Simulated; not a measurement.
System: the Ac⁺ ion, configuration [Rn] 7s2. It is put inside a hard spherical wall of varying radius. Level of theory: scalar-relativistic Kohn-Sham, r2SCAN, spin-polarised, spherical densities, finite nucleus. Computed with the in-house radial solver. Wanted, and plotted below: the outer orbital energies (spin up), on a scale that is linear within ±10 eV and logarithmic beyond.

The levels rise as the wall closes in: 7s↑ goes from −9.27 eV at 20 bohr to 252.3 eV at 2 bohr and passes zero between 6 and 4 bohr. On compression 6d↑ drops below 7s↑ between 6 and 4 bohr; the level of higher l rises less. The fastest to rise is 7p↑ (by 313.3 eV), the slowest 6s↑ (by 80.5 eV): the wall presses hardest on the most extended orbitals.

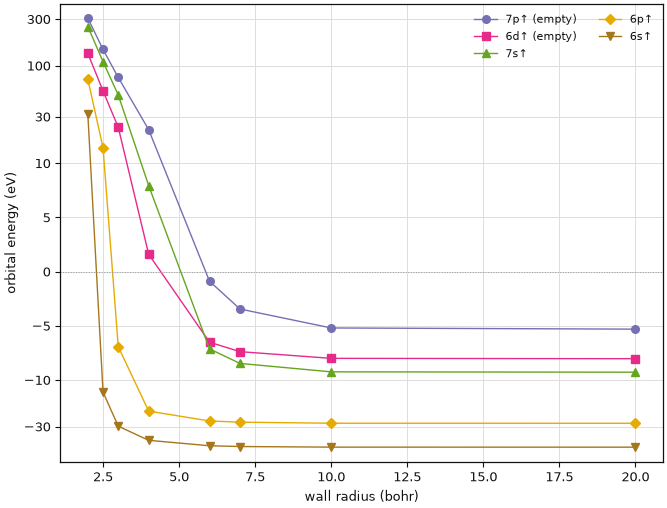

Timing: 8 timed runs behind this took 0.26 to 0.3 s of wall time each (median 0.29 s), on one thread (processor not recorded).
